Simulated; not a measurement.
# FeAgCl3: what a guessed cell relaxes into

The task: take a trial cell of FeAgCl3 to zero force and stress.

Program: an electronic-structure code. Level of theory: DFT PBE, scalar-relativistic, plane waves, PAW. These are calculated values, not measurements.

## Step 1: The starting structure

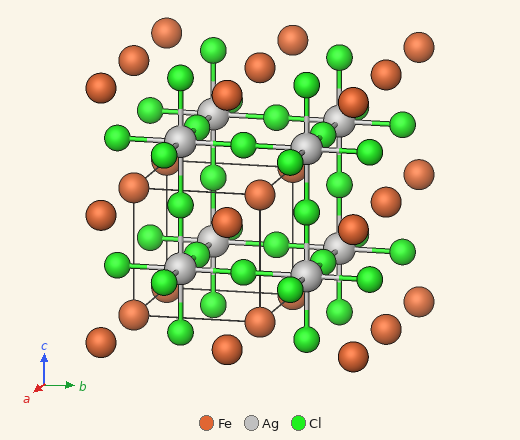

The starting structure, seen slightly off an axis (iron orange, silver light grey, chlorine green). 2×2×2 cells are drawn. Atoms on the faces are drawn again on the opposite ones.

Structure file:

```cif
data_structure
_symmetry_space_group_name_H-M 'Pm-3m'
_symmetry_Int_Tables_number 221
_cell_length_a 4.7421
_cell_length_b 4.7421
_cell_length_c 4.7421
_cell_angle_alpha 90.000
_cell_angle_beta 90.000
_cell_angle_gamma 90.000
_cell_volume 106.64
loop_
_atom_site_label
_atom_site_type_symbol
_atom_site_symmetry_multiplicity
_atom_site_Wyckoff_symbol
_atom_site_fract_x
_atom_site_fract_y
_atom_site_fract_z
_atom_site_occupancy
Fe1 Fe 1 a 0.00000 0.00000 0.00000 1
Ag1 Ag 1 b 0.50000 0.50000 0.50000 1
Cl1 Cl 3 c 0.00000 0.50000 0.50000 1
```

Recipe of the guess: species swapped into a database cell of DyBPd3 (Pm-3m, No. 221), with Fe on the Dy sites, Ag on the B sites and Cl on the Pd sites. Its size is a rough estimate.

## Step 2: A first look at the guess

input.yaml

```yaml
crystal:
  lattice:
    - [4.74210799, 0.0, 0.0]
    - [0.0, 4.74210799, 0.0]
    - [0.0, 0.0, 4.74210799]
  atoms:
    - { symbol: Fe, position: [0.0, 0.0, 0.0], spin: 4.0 }
    - { symbol: Ag, position: [0.5, 0.5, 0.5] }
    - { symbol: Cl, position: [0.0, 0.5, 0.5] }
    - { symbol: Cl, position: [0.5, 0.0, 0.5] }
    - { symbol: Cl, position: [0.5, 0.5, 0.0] }
basis:
  ecutwfc: 420
kpoints:
  mp_grid: { grid: [4, 4, 4] }
hamiltonian:
  xc: pbe
scf:
  occupations: { method: gaussian, width: 0.1 }
  lower_state_search: "off"
output:
  forces: true
  stress: true
  eigenvalues: true
  populations: true
magnetization:
  spin_polarized: true
```

Command:

```console
> dft run input.yaml --threads 1 --pin off --max-ram 2048MiB --backend cpu --events-out ev --progress --plain --runs-dir out
```

Log, shortened:

```text
[...]
SCF converged after 19 iterations
Magnetization: 3.4829 μB (29.7415 up, 26.2585 down)
Absolute magnetization: 3.4958 μB (∫|ρ↑−ρ↓|, with the PAW one-centre terms)
Spin contamination: 0.0321 ħ² per cell (⟨S²⟩ above its minimum at these occupations)
Per-site moments (μB) at R_I (Å): [(3.377013998716835, 1.3831853956997626), (-0.002021324667925595, 0.9780597729375), (0.008196679532574826, 0.9780597729375), (0.008196679532574854, 0.9780597729375), (0.0081966795325751, 0.9780597729375)]
Free energy (F): -15307.758897 eV
[...]
E sigma→0 (E₀):  -15307.737003 eV
Entropy (-TS):   -0.043787 eV (-8.757 meV/atom)
Fermi energy:    7.615832 eV
[...]
--- Forces (eV/Å), atoms counted from 1 ---
  atom   1  Fe    -0.00000000    -0.00000000    -0.00000000
  atom   2  Ag     0.00000000    -0.00000000    -0.00000000
  atom   3  Cl     0.00000000     0.00000000     0.00000000
  atom   4  Cl     0.00000000    -0.00000000    -0.00000000
  atom   5  Cl     0.00000000     0.00000000     0.00000000
[...]
--- Stress (GPa, compression-positive) ---
       10.480896       0.000000       0.000000
        0.000000      10.480896      -0.000000
        0.000000      -0.000000      10.480896
  P = ⅓ Tr σ = 10.4809 GPa (104.809 kbar)
--- Band table (eV; the first three rows and the last of 20) ---
[...]
--- Löwdin populations: 5 sites ---
  site symbol       q [e]    m [muB]
     0     Fe     15.0749     3.4600
     1     Ag     18.1662    -0.0026
     2     Cl      7.4931     0.0083
     3     Cl      7.4931     0.0083
     4     Cl      7.4931     0.0083
  spilling = 0.004996 (of n_electrons = 56.000000)
```

Run time: 7.9 s. Hardware: 1 thread of Arm Neoverse V2, shared host; peak memory 0.37 GiB.

Site by site:

| atom | moment in the atom's sphere (μB) | Löwdin electrons |
| --- | --- | --- |
| Fe1 | 3.38 | 15.07 |
| Ag2 | 0.00 | 18.17 |
| Cl3 | 0.01 | 7.49 |
| Cl4 | 0.01 | 7.49 |
| Cl5 | 0.01 | 7.49 |

The Löwdin counts miss 0.28 of the 56 electrons, which the atomic orbitals do not span, so they are no charges.

Read-out: pressure 10.5 GPa, largest force 0.00 eV/Å, gap on this mesh none (metal). A guess like this is first relaxed loosely on the coarse mesh.

## Step 3: Rough relaxation on the coarse mesh

Edit input.yaml of step 2 so:

```diff
@@ -27 +27,6 @@
   spin_polarized: true
+relax:
+  adjacent_minimum: "off"
+  f_tol: 0.04
+  max_steps: 70
+  cell: { stress_tol: 0.4 }
```

Command:

```console
> dft run input.yaml --threads 1 --pin off --max-ram 2048MiB --backend cpu --events-out ev --progress --plain --runs-dir out
```

Log:

```text
Warning: RAYON_NUM_THREADS=1 ignored (pool sized by the plan → 1); use --threads N
Engine: dft, aarch64-unknown-linux-gnu
Pseudopotentials: kind: paw
Pseudopotential: Fe, paw, valence charge 16, recommended cutoff 420 eV (normal), Fe.paw
Pseudopotential: Ag, paw, valence charge 19, recommended cutoff 420 eV (normal), Ag.paw
Pseudopotential: Cl, paw, valence charge 7, recommended cutoff 420 eV (normal), Cl.paw
Functional definition: PBE
  parameter kappa = 0.804
  parameter beta = 0.06672455060314922
  exchange = pbe_x(kappa = kappa, mu = beta*pi^2/3)
  correlation = pbe_c(beta = beta)
Crystal: 5 atoms, lattice volume = 106.639 Å³
Basis set: ecut = 420 eV, 2103 PW (Γ), exchange–correlation on 64×64×64 points (8 copies of the dense FFT grid, shifted against one another)
Bands: 36, of which v1, the nominal top of the filled ones, is band 28 counted from 1 (27 counted from 0)
Symmetry: 48 space group operations
Space group: Pm-3m (ITA 221), of the structure as read, at distance tolerance 4.7e-5 Å
Magnetic group: BNS 221.92 (UNI 1594), of the structure as read, at distance tolerance 4.7e-5 Å
k-points: 10 of 64
Non-local potential: Fe, projectors of the file, l = 0: 3, l = 1: 2, l = 2: 3, l = 3: 1
Non-local potential: Ag, projectors of the file, l = 0: 3, l = 1: 2, l = 2: 2, l = 3: 1
Non-local potential: Cl, projectors of the file, l = 0: 2, l = 1: 2, l = 2: 2
PAW form: soft (Blöchl's): semilocal exchange-correlation on the pseudo side does not see the compensation charge
PAW one-centre angular grid: Fe, 590 points (default); XC on 64 Gauss nodes
PAW one-centre angular grid: Ag, 590 points (default); XC on 64 Gauss nodes
PAW one-centre angular grid: Cl, 110 points (default); XC on 64 Gauss nodes
Initial density: superposition of atomic densities (chi_scale 0.1, normalization cell, long waves kept (reshape's long-wave potential 0.01 eV rms))
Starting moments: Σ|m| = 4 μB on 1 of 5 sites
Initial wavefunctions: pseudopotential atomic-orbital guess
Functional: x = pbe(κ = 0.804, μ = 0.2195149727645171), c = pbe(β = 0.06672455060314922)
SCF iter   1: F=—  HF=-15321.763342 eV  |F-HF|=—  |Δ(HF+E_count)|=         —  Δρ=3.16e-1 (↑5.50e-2 ↓3.16e-1)  dr2=1.69e2  dr2_m=1.87e1  M=0.113 μB ∫|m|=0.218 μB  β_m=0.30  ethr=3.10e-3  ⟨swp⟩=5.8  Hψ=2745  notcnv=0  defer=6
preconditioner: auto → Kerker (q_TF=auto, 2.451 Å⁻¹)  [metal: Δε(μ)=0.042 eV  Ē_g=9.898 eV  σ=0.100 eV  W_gap=0.23  n_scr=26 (ndim 8)  ℏωp=22.7 eV  f_vac=0.007  D(μ)=6.46/eV (n_scr^D=80)]
spin=Collinear: Kerker preconditioning applied to the charge; magnetization (m = ρ↑ − ρ↓) channel mixes plain (no charge-response kernel on spin).
SCF iter   2: F=—  HF=-15314.968219 eV  |F-HF|=—  |Δ(HF+E_count)|=    6.80e0  Δρ=1.22e-1 (↑8.84e-2 ↓1.22e-1)  dr2=3.76e1  dr2_m=6.24e-1  M=5.561 μB ∫|m|=5.561 μB  β_m=0.30  ethr=3.10e-3  ⟨swp⟩=4.0  Hψ=2061  notcnv=0  defer=32
preconditioner: auto → Resta (q_TF=auto, 2.451 Å⁻¹)  ε∞=5.7  [insulator: Δε(μ)=0.153 eV  Ē_g=10.472 eV  σ=0.100 eV  W_gap=0.68  n_scr=26 (ndim 8)  ℏωp=22.7 eV  f_vac=0.006  D(μ)=1.54/eV (n_scr^D=6)  ε∞_Penn≈5.7]
spin=Collinear: Resta preconditioning applied to the charge; magnetization (m = ρ↑ − ρ↓) channel mixes plain (no charge-response kernel on spin).
SCF iter   3: F=—  HF=-15308.418025 eV  |F-HF|=—  |Δ(HF+E_count)|=    6.55e0  Δρ=8.28e-2 (↑3.61e-2 ↓8.28e-2)  dr2=1.52e1  dr2_m=6.99e-1  M=5.479 μB ∫|m|=5.479 μB  β_m=0.30  ethr=3.10e-3  ⟨swp⟩=3.1  Hψ=1660  notcnv=0  defer=55
Mixer restart at iter 3: flushing history
spin-set hold released at iteration 3 (the charge has settled, or the pull on large starting moments outlasts its swing): the magnetisation degrees of freedom join the quasi-Newton model from the next iteration; the mixer history was flushed
SCF iter   4: F=—  HF=-15310.329218 eV  |F-HF|=—  |Δ(HF+E_count)|=    1.91e0  Δρ=2.15e-1 (↑3.74e-2 ↓2.15e-1)  dr2=7.07e1  dr2_m=1.09e1  M=1.404 μB ∫|m|=1.410 μB  β_m=0.17  ethr=3.10e-3  ⟨swp⟩=3.5  Hψ=1704  notcnv=0  defer=20  recentre
SCF iter   5: F=—  HF=-15307.481670 eV  |F-HF|=—  |Δ(HF+E_count)|=    2.85e0  Δρ=2.19e-2 (↑2.19e-2 ↓1.80e-2)  dr2=1.88e0  dr2_m=8.66e-3  M=4.171 μB ∫|m|=4.178 μB  β_m=0.32  ethr=3.10e-3  ⟨swp⟩=3.0  Hψ=1637  notcnv=0  defer=32
SCF iter   6: F=—  HF=-15307.497022 eV  |F-HF|=—  |Δ(HF+E_count)|=   1.54e-2  Δρ=4.72e-2 (↑1.41e-2 ↓4.72e-2)  dr2=2.94e0  dr2_m=6.90e-1  M=3.207 μB ∫|m|=3.219 μB  β_m=0.26  ethr=3.10e-3  ⟨swp⟩=2.5  Hψ=1085  notcnv=0  defer=25
SCF iter   7: F=—  HF=-15307.633710 eV  |F-HF|=—  |Δ(HF+E_count)|=   1.37e-1  Δρ=4.49e-2 (↑9.95e-3 ↓4.49e-2)  dr2=2.20e0  dr2_m=5.81e-1  M=3.185 μB ∫|m|=3.199 μB  β_m=0.71  ethr=3.10e-3  ⟨swp⟩=1.7  Hψ=848  notcnv=0  defer=25
SCF iter   8: F=—  HF=-15307.890237 eV  |F-HF|=—  |Δ(HF+E_count)|=   2.57e-1  Δρ=3.60e-2 (↑8.73e-3 ↓3.60e-2)  dr2=2.26e0  dr2_m=3.25e-1  M=3.041 μB ∫|m|=3.075 μB  β_m=0.77  ethr=3.10e-3  ⟨swp⟩=2.0  Hψ=856  notcnv=0  defer=27
SCF iter   9: F=—  HF=-15307.625789 eV  |F-HF|=—  |Δ(HF+E_count)|=   2.64e-1  Δρ=2.42e-2 (↑4.63e-3 ↓2.42e-2)  dr2=8.04e-1  dr2_m=1.45e-1  M=3.116 μB ∫|m|=3.152 μB  β_m=0.88  ethr=3.10e-3  ⟨swp⟩=2.0  Hψ=931  notcnv=0  defer=48
SCF iter  10: F=—  HF=-15307.719889 eV  |F-HF|=—  |Δ(HF+E_count)|=   9.41e-2  Δρ=1.78e-2 (↑5.07e-3 ↓1.78e-2)  dr2=7.12e-1  dr2_m=6.17e-2  M=3.130 μB ∫|m|=3.166 μB  β_m=0.88  ethr=1.44e-3  ⟨swp⟩=1.5  Hψ=759  notcnv=0  defer=53
SCF iter  11: F=—  HF=-15307.755818 eV  |F-HF|=—  |Δ(HF+E_count)|=   3.59e-2  Δρ=3.68e-3 (↑2.43e-3 ↓3.68e-3)  dr2=6.56e-2  dr2_m=2.94e-3  M=3.348 μB ∫|m|=3.369 μB  β_m=0.94  ethr=1.27e-3  ⟨swp⟩=1.5  Hψ=707  notcnv=0  defer=55
SCF iter  12: F=—  HF=-15307.752439 eV  |F-HF|=—  |Δ(HF+E_count)|=   3.38e-3  Δρ=4.57e-3 (↑1.47e-3 ↓4.57e-3)  dr2=1.29e-2  dr2_m=5.84e-3  M=3.517 μB ∫|m|=3.529 μB  β_m=0.97  ethr=1.17e-4  ⟨swp⟩=1.5  Hψ=922  notcnv=0  defer=56
SCF iter  13: F=—  HF=-15307.761471 eV  |F-HF|=—  |Δ(HF+E_count)|=   9.03e-3  Δρ=1.44e-2 (↑2.20e-3 ↓1.44e-2)  dr2=2.91e-1  dr2_m=4.75e-2  M=3.280 μB ∫|m|=3.300 μB  β_m=0.61  ethr=2.31e-5  ⟨swp⟩=2.0  Hψ=1293  notcnv=0  defer=56  recentre
SCF iter  14: F=—  HF=-15307.758262 eV  |F-HF|=—  |Δ(HF+E_count)|=   3.21e-3  Δρ=1.20e-3 (↑1.74e-4 ↓1.20e-3)  dr2=3.84e-4  dr2_m=3.53e-4  M=3.493 μB ∫|m|=3.505 μB  β_m=0.81  ethr=2.31e-5  ⟨swp⟩=2.0  Hψ=1442  notcnv=0  defer=58
SCF iter  15: F=—  HF=-15307.758909 eV  |F-HF|=—  |Δ(HF+E_count)|=   6.47e-4  Δρ=1.98e-4 (↑4.21e-5 ↓1.98e-4)  dr2=6.32e-5  dr2_m=7.30e-6  M=3.480 μB ∫|m|=3.493 μB  β_m=0.90  ethr=6.87e-7  ⟨swp⟩=2.0  Hψ=1214  notcnv=0  defer=58
SCF iter  16: F=—  HF=-15307.758897 eV  |F-HF|=—  |Δ(HF+E_count)|=   1.24e-5  Δρ=4.81e-5 (↑1.37e-5 ↓4.81e-5)  dr2=5.80e-6  dr2_m=5.27e-7  M=3.482 μB ∫|m|=3.495 μB  β_m=0.95  ethr=1.13e-7  ⟨swp⟩=1.1  Hψ=661  notcnv=0  defer=58
SCF iter  17: F=—  HF=-15307.758897 eV  |F-HF|=—  |Δ(HF+E_count)|=   1.02e-8  Δρ=3.10e-5 (↑5.15e-6 ↓3.10e-5)  dr2=1.16e-6  dr2_m=2.62e-7  M=3.483 μB ∫|m|=3.496 μB  β_m=0.97  ethr=1.03e-8  ⟨swp⟩=1.1  Hψ=661  notcnv=0  defer=58
SCF iter  18: F=—  HF=-15307.758897 eV  |F-HF|=—  |Δ(HF+E_count)|=   4.81e-9  Δρ=2.23e-5 (↑3.83e-6 ↓2.23e-5)  dr2=7.60e-7  dr2_m=1.04e-7  M=3.483 μB ∫|m|=3.496 μB  β_m=0.99  ethr=2.07e-9  ⟨swp⟩=1.0  Hψ=658  notcnv=0  defer=58
SCF iter  19: F=-15307.758897 eV  HF=-15307.758897 eV  |F-HF|=1.47e-8  |Δ(HF+E_count)|=   2.89e-8  Δρ=4.50e-6 (↑8.92e-7 ↓4.50e-6)  dr2=1.93e-8  dr2_m=5.74e-9  M=3.483 μB ∫|m|=3.496 μB  ethr=1.79e-10  ⟨swp⟩=8.7  Hψ=3118  notcnv=0
SCF 1 converged in 19 iterations: F = -15307.758897 eV  dr2 = 1.93e-8
relax step   1: F+E_penalty+E_count = -15307.75889697 eV  Δ(F+E_penalty+E_count) = +0.000e0 eV  max|allowed force component| = 3.986e-29 eV/Å  Δτ_max = 0.0000 Å  P = +10.481 GPa  Ω = 106.639 Å³  (19 SCF iters, dr2 threshold 1.00e-7 eV, accepted)
[... 24 lines left out ...]
relax step   2: F+E_penalty+E_count = -15308.28568633 eV  Δ(F+E_penalty+E_count) = -5.268e-1 eV  max|allowed force component| = 2.004e-29 eV/Å  Δτ_max = 0.0000 Å  P = +2.595 GPa  Ω = 120.483 Å³  energy of the carried Pulay correction = -2.766e-3 eV  (14 SCF iters, dr2 threshold 5.00e-7 eV, accepted)
[... 20 lines left out ...]
relax step   3: F+E_penalty+E_count = -15308.33727118 eV  Δ(F+E_penalty+E_count) = -5.158e-2 eV  max|allowed force component| = 8.173e-29 eV/Å  Δτ_max = 0.0000 Å  P = +0.618 GPa  Ω = 125.851 Å³  energy of the carried Pulay correction = -3.750e-3 eV  (12 SCF iters, dr2 threshold 5.00e-7 eV, accepted)
[... 14 lines left out ...]
relax step   4: F+E_penalty+E_count = -15308.34063809 eV  Δ(F+E_penalty+E_count) = -3.367e-3 eV  max|allowed force component| = 7.426e-29 eV/Å  Δτ_max = 0.0000 Å  P = +0.053 GPa  Ω = 127.627 Å³  energy of the carried Pulay correction = -4.066e-3 eV  (9 SCF iters, dr2 threshold 5.00e-7 eV, accepted)
[... 20 lines left out ...]
relax step   5: F+E_penalty+E_count = -15308.34626918 eV  Δ(F+E_penalty+E_count) = -5.631e-3 eV  max|allowed force component| = 5.876e-29 eV/Å  Δτ_max = 0.0000 Å  P = +0.126 GPa  Ω = 127.627 Å³  stress off target by 1.26e-1 GPa  SCF on the basis re-selected at this cell (its energy is not comparable with the rows above)  (14 SCF iters)
basis re-selected at this cell: Δ(F+E_penalty+E_count) = -5.631e-3 eV, ΔP = +0.073 GPa vs the last step (what re-selecting the basis moved, of the pressure what is left beyond the Pulay correction that the steps carried, after the strain that the cell walked since its last selection, with what the two solves' SCF thresholds leave and, on support functions, any second-order correction that the steps lacked; it is no measure of the basis error at this ecutwfc). The dense FFT grid was sized anew with the basis: this SCF ran on 36×36×36 points, the steps before it on 32×32×32, so part of this shift can come from that change (see relax.cell in the input reference). This SCF's stress stands 1.26e-1 GPa from its target on what of the cell is left free (relax.cell.stress_tol is 4.00e-1 GPa) and its largest allowed force component is 5.88e-29 eV/Å (relax.f_tol is 4.00e-2 eV/Å): within both
SCF converged after 14 iterations
Magnetization: 3.4566 μB (29.7283 up, 26.2717 down)
Absolute magnetization: 3.4937 μB (∫|ρ↑−ρ↓|, with the PAW one-centre terms)
Spin contamination: 0.0594 ħ² per cell (⟨S²⟩ above its minimum at these occupations)
Per-site moments (μB) at R_I (Å): [(3.411636542192107, 1.468555038229052), (-0.006301421345756378, 1.0384252260774323), (-0.001149600558763304, 1.0384252260774323), (-0.0011496005587631221, 1.0384252260774327), (-0.0011496005587633338, 1.0384252260774323)]
Free energy (F): -15308.346269 eV
Harris-Foulkes:  -15308.346269 eV  (|F-HF|=1.02e-10)
Internal energy: -15308.296767 eV  (E = F + TS)
E sigma→0 (E₀):  -15308.321518 eV
Entropy (-TS):   -0.049502 eV (-9.900 meV/atom)
Fermi energy:    5.084981 eV
--- Per-component energies (eV) ---
  E_band       = -902.665720
  E_kinetic    = 1348.447658
  E_local      = -7760.235534  (includes V_loc(G=0)·N_el)
  E_nonlocal   = 406.384505
  E_hartree    = 3280.714958
  E_xc         = -614.627896
  E_vxc        = -739.817488  (∫ρ·V_xc dr)
  E_paw        = -7257.737919  (= ΣΔE_a)
  E_vpaw       = -718.876102  (= ΣTr[D̂ρ^β])
  E_aug_tail   = 0.001449  (compensation charges beyond the density's cutoff)
  E_ewald      = -4711.243989
  E_smearing   = -0.049502  (= −TS)
  E_closure    = -0.000000  (closes the sum)
  Σ components = -15308.346269   (vs F -15308.346269, Δ=0.00e0)
--- Forces (eV/Å), atoms counted from 1 ---
  atom   1  Fe     0.00000000     0.00000000     0.00000000
  atom   2  Ag     0.00000000     0.00000000     0.00000000
  atom   3  Cl     0.00000000     0.00000000     0.00000000
  atom   4  Cl     0.00000000    -0.00000000    -0.00000000
  atom   5  Cl    -0.00000000     0.00000000     0.00000000
  max |Σ_I F_I| component: 7.44e-29 eV/Å
--- Stress (GPa, compression-positive) ---
        0.126012       0.000000      -0.000000
        0.000000       0.126012      -0.000000
       -0.000000      -0.000000       0.126012
  P = ⅓ Tr σ = 0.1260 GPa (1.260 kbar)
--- Band table (eV; the first three rows and the last of 20) ---
  k-point 0 ↑: bands = ["-85.8616", "-83.6956", "-49.8173", "-49.8173", "-49.8173", "-49.3643", "-49.3643", "-49.3643", "-10.0977", "-9.3904", "-9.3904", "0.8354", "0.8354", "0.8354", "1.6821", "1.6821", "1.6821", "2.0474", "2.0474", "2.1449", "2.1449", "2.1449", "2.8057", "2.8057", "2.8057", "2.8920", "2.8920", "3.0186", "3.0186", "3.0186", "4.4143", "7.9057", "11.4162", "11.4162", "11.4162", "11.8529"]
[... 3 lines left out ...]
--- Relaxed structure (4 steps of the walk, 4 accepted, 1 SCFs on fresh bases) ---
  F+E_penalty+E_count = -15308.34626918 eV   max|allowed force component| = 5.876e-29 eV/Å   (the final SCF, on the basis selected at the relaxed cell)
  cell:  # Å, volume = 127.6274 Å³
    - [5.034788974920884, -3.691365726742202e-34, 2.1827206036388667e-33]
    - [6.5802606433230555e-34, 5.034788974920885, 1.2839532962581572e-34]
    - [1.925929944387236e-33, -2.5679065925163143e-34, 5.034788974920884]
  atoms:
    - { symbol: Fe, position: [2.2337354434856992e-35, 2.6652525179290526e-36, -1.8614462029107106e-35] }
    - { symbol: Ag, position: [0.49999999999999994, 0.5, 0.49999999999999994] }
    - { symbol: Cl, position: [2.2337354434656869e-35, 0.5, 0.49999999999999994] }
    - { symbol: Cl, position: [0.49999999999999994, 1.2691678666039577e-37, 0.49999999999999994] }
    - { symbol: Cl, position: [0.49999999999999994, 0.5, 3.384447641678609e-36] }
--- Löwdin populations: 5 sites ---
  site symbol       q [e]    m [muB]
     0     Fe     15.0021     3.4739
     1     Ag     18.2152    -0.0057
     2     Cl      7.5195    -0.0036
     3     Cl      7.5195    -0.0036
     4     Cl      7.5195    -0.0036
  spilling = 0.004004 (of n_electrons = 56.000000)
```

Wall time 31 s (1 thread of Arm Neoverse V2, shared host); peak memory 0.43 GiB.

The steps of the relaxation:

| step | energy from step 1 (eV/cell) | largest force component (eV/Å) | pressure (GPa) | volume (Å³) |
| --- | --- | --- | --- | --- |
| 1 | 0.0000 | 0.0000 | 10.48 | 106.64 |
| 2 | -0.5268 | 0.0000 | 2.59 | 120.48 |
| 3 | -0.5784 | 0.0000 | 0.62 | 125.85 |
| 4 | -0.5817 | 0.0000 | 0.05 | 127.63 |
| 5 | -0.5874 | 0.0000 | 0.13 | 127.63 |

Step 1 is the start. Step 5 repeats the geometry before it on a plane-wave basis chosen anew for that cell, so its energy need not be comparable with the rows above.

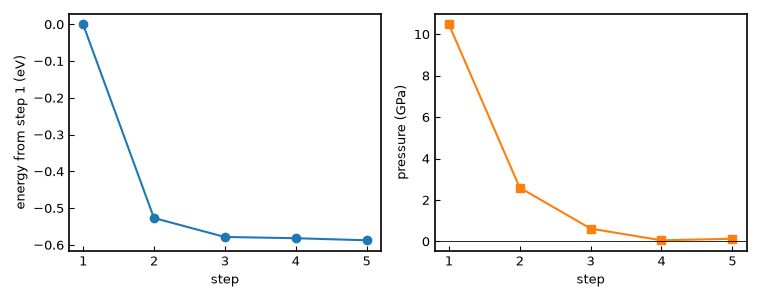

Energy and pressure along the relaxation.

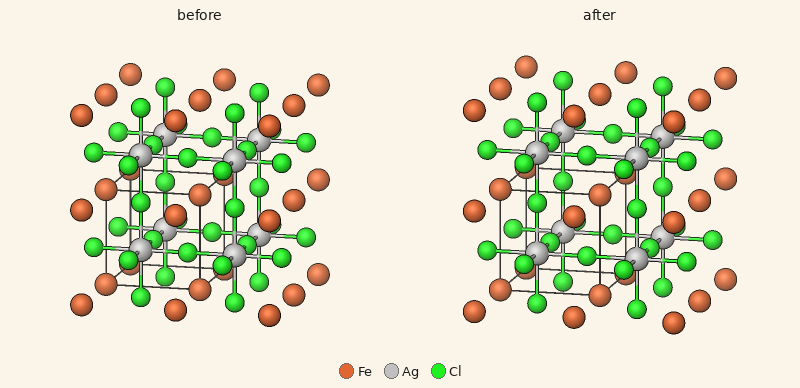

The structure before (left) and after (right) the relaxation, drawn at the same scale.

|  | before | after | change |
| --- | --- | --- | --- |
| a (Å) | 4.742 | 5.035 | +6.2 % |
| b (Å) | 4.742 | 5.035 | +6.2 % |
| c (Å) | 4.742 | 5.035 | +6.2 % |
| volume (Å³/atom) | 21.33 | 25.53 | +19.7 % |
| shortest distance (Å) | 2.371 | 2.517 | +6.2 % |
| space group (0.01 Å) | Pm-3m | Pm-3m | same |

Forces and stress were held to the start's 48 operations: a distortion of lower symmetry was not tested.

Site by site:

| atom | moment in the atom's sphere (μB) | Löwdin electrons |
| --- | --- | --- |
| Fe1 | 3.41 | 15.00 |
| Ag2 | -0.01 | 18.22 |
| Cl3 | 0.00 | 7.52 |
| Cl4 | 0.00 | 7.52 |
| Cl5 | 0.00 | 7.52 |

The Löwdin counts miss 0.22 of the 56 electrons, which the atomic orbitals do not span, so they are no charges.

[end of part 1 of 2]
